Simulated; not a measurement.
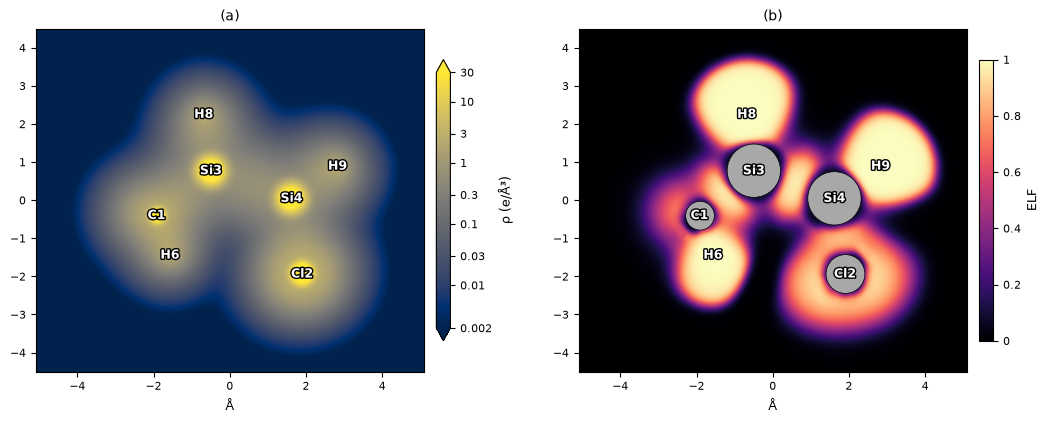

Figure. CH5ClSi2 (charge +1, doublet). (a) total electron density; (b) ELF on the plane of atoms C1, Si3 and Si4. Grey discs cover the atomic cores in the ELF map.

Geometry: PBE0-D3(BJ)/def2-SVP.

These are results of isolated molecule in a Gaussian basis; Kohn-Sham density functional theory, functional PBE0, not measurements.

```yaml
atoms:
  - { symbol: C, position_ang: [0.0384, 0.0240, -1.6416] }
  - { symbol: Cl, position_ang: [-2.4487, -2.7249, 0.1364] }
  - { symbol: Si, position_ang: [-0.0195, -0.0379, 0.1972] }
  - { symbol: Si, position_ang: [-1.3380, -1.4936, 1.2661] }
  - { symbol: H, position_ang: [1.0719, -0.1567, -1.9833] }
  - { symbol: H, position_ang: [-0.6304, -0.7254, -2.0881] }
  - { symbol: H, position_ang: [-0.2574, 1.0301, -1.9850] }
  - { symbol: H, position_ang: [0.7869, 0.8567, 1.0617] }
  - { symbol: H, position_ang: [-1.4771, -1.6463, 2.7312] }
```

### What do the fields say about this system?

Atoms in the plane: C, Cl, Si and H.
C–Si (1.84 Å): the density is about 1 e/Å³ at the midpoint; the ELF peaks at about 0.95 between the atoms: a covalent bond.
Si–Cl (2.01 Å): the density is about 0.98 e/Å³ at the midpoint; the ELF peaks at about 0.85 between the atoms; a polar covalent bond.
Si–Si (2.24 Å): ρ is about 0.7 e/Å³ halfway; the ELF peaks at about 0.95 between the atoms; localised, covalent bonding.
C–H (1.10 Å): the density is about 2 e/Å³ at the midpoint; the ELF climbs to about 1 towards the hydrogen, as it does in any bond to H (an ordinary covalent bond to hydrogen).
Si–H (1.48 Å): the density is about 0.85 e/Å³ at the midpoint; the ELF climbs to about 1 towards the hydrogen.
The ELF also peaks beside Cl2, away from the bonds: non-bonding electrons, paired or unpaired.

Run time: the run behind this (9 atoms in its input) took 11 s on 2 threads of Intel Xeon 6975P-C (Granite Rapids). Launch command: `dft run input.yaml --threads 2 --pin off --max-ram 4350MiB --events-out events.jsonl --progress --plain --runs-dir runs`. The host was shared, and the program was a development build.
